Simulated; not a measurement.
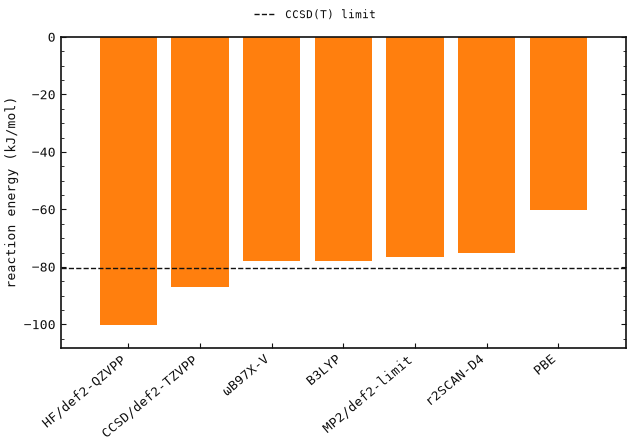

Electronic reaction energy of CH₅FOSSi (CO[SiH](F)S) + GeH₄O ([OH][GeH3]) → CH₇FGeO₂Si (CO[SiH](F)[O][GeH3]) + H₂S (S) (SMILES in brackets) at several levels (functionals in def2-TZVPP unless a basis is named), isolated molecules at PBE0-D4 triple-zeta geometries, minima by their frequencies, no zero-point or thermal terms. The line is frozen-core CCSD(T) at the basis limit (MP2 extrapolated from triple and quadruple zeta, plus CCSD(T) less MP2 in a smaller set). No dispersion term is added to B3LYP and PBE. The distance of CCSD/def2-TZVPP to the limit includes basis error.

What range do the values span, the line included?

Answer. From −100.2 kJ/mol (HF/def2-QZVPP) to −60.1 kJ/mol (PBE).

Give the values.

Answer.
| level | kJ/mol | less CCSD(T) limit |
| --- | --- | --- |
| HF/def2-QZVPP | −100.2 | −19.9 |
| CCSD/def2-TZVPP | −87.0 | −6.7 |
| ωB97X-V | −78.1 | 2.2 |
| B3LYP | −78.0 | 2.3 |
| MP2/def2-limit | −76.6 | 3.7 |
| r2SCAN-D4 | −75.1 | 5.3 |
| PBE | −60.1 | 20.2 |
| CCSD(T) limit | −80.3 | 0.0 |

Known limits of this run: no scalar relativity up to krypton; outer-core shells are correlated without core-valence functions, which makes the correlated values less sure; one conformer of each flexible molecule.
